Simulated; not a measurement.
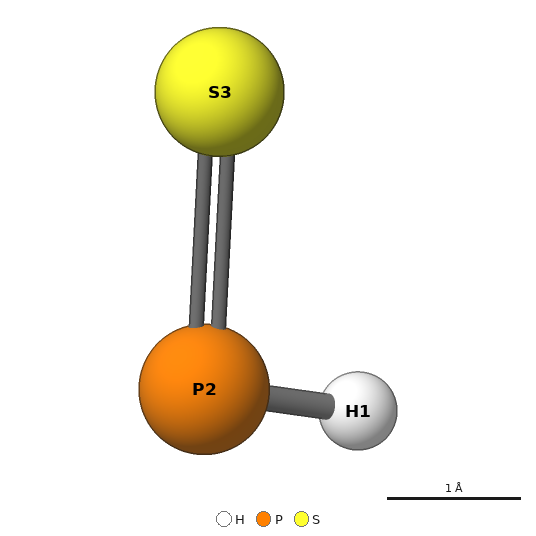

Source: calculation with the program.

The atoms are numbered. Geometry: a fixed input geometry, not necessarily a minimum.

What are the angles H1–P2–S3?

```json
{"angle": "H1–P2–S3", "degrees": "101.7"}
```
